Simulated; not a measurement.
**Single-point calculation, with input and output: CS**

System: CS.
Method: B97M-V/def2-SVP, RKS.

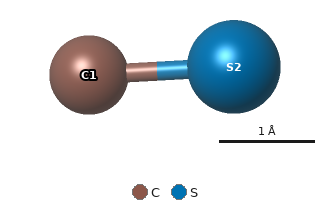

The structure (ball-and-stick view, seen at a tilt; atoms are numbered from 1 in the order of the input). Bond lengths as drawn: C–S 1.53 Å.

## Input
```yaml
crystal:
  periodic: [false, false, false]
  atoms:
    - symbol: C
      position_ang: [-1.526870, -2.305350, -1.104330]
    - symbol: S
      position_ang: [-2.606870, -3.103190, -1.848020]
basis:
  gaussian:
    orbitals: def2-SVP
    ghost_atoms: [{symbol: Al, position_ang: [-0.000020, 0.000060, -0.001080]}, {symbol: H, position_ang: [1.443510, -0.504270, 0.556410]}, {symbol: H, position_ang: [-1.182970, -0.604500, 0.939130]}, {symbol: H, position_ang: [-0.203840, -0.517130, -1.530710]}, {symbol: H, position_ang: [-0.056670, 1.625850, 0.036250]}]
hamiltonian:
  xc: {name: B97M-V}
```

Machine: 1 thread of Intel Xeon @ 2.70GHz, 189 GiB of memory available, shared host.

Command:
```bash
dft run run.yaml --threads 1 --pin off --max-ram 2610MiB --events-out events.jsonl --progress --plain --runs-dir runs
```

## The program's output
```
Functional definition: B97M-V
  name "B97M-V"
  parameter cx00 = 1.000
  parameter cx01 = 1.308
  parameter cx02 = 1.901
  parameter cx10 = 0.416
  parameter cx11 = 3.070
  parameter css00 = 1.000
  parameter css02 = -1.855
  parameter css10 = -5.668
  parameter css32 = -20.497
  parameter css42 = -20.364
  parameter cos00 = 1.000
  parameter cos01 = 1.573
  parameter cos03 = -6.298
  parameter cos10 = 2.535
  parameter cos32 = -6.427
  parameter b = 6.0
  parameter c = 0.01
  gx(w, u) = cx00 + cx01*u + cx02*u^2 + (cx10 + cx11*u)*w
  gss(w, u) = css00 + css02*u^2 + css10*w + (css32*w^3 + css42*w^4)*u^2
  gos(w, u) = cos00 + cos01*u + cos03*u^3 + cos10*w + cos32*w^3*u^2
  exchange = spin_sum(e_x_unif_s*gx(b97_w, b97_u_x))
  correlation = spin_sum(e_c_pw_mod_same_spin*gss(b97_w, b97_u_same))
      + integral(e_c_pw_mod_opposite_spin*gos(b97_w_opposite, b97_u_opposite)) + vv10(b, c)
677 factors; their error is unknown
mean field evaluation 1: about -11858.6509 eV, gradient 4.0e1 eV
mean field evaluation 2: about -11841.3744 eV, gradient 7.7e1 eV
mean field evaluation 4: about -11863.0306 eV, gradient 1.1e0 eV
mean field evaluation 8: about -11863.0112 eV, gradient 6.4e-2 eV
mean field -11863.01124228 eV, -435.9576221159 hartree, gradient 4.5e-5 eV, S^2 0.000000; 0 other end points of the search recorded, 0 dependent functions left out
reference -11863.01128965 eV, -435.9576238568 hartree; 11, 11 occupied and 59, 59 virtual orbitals, 677 factors
Total energy: -11863.01128965 eV, -435.9576238568 hartree
```

## Key numbers

| quantity | value |
| --- | --- |
| outcome | converged |
| total energy | −435.957624 hartree |
| basis functions | 70 |
| SCF solution under orbital rotations | stable |
| wall time | 4.5 s |
| peak memory | 0.16 GiB |
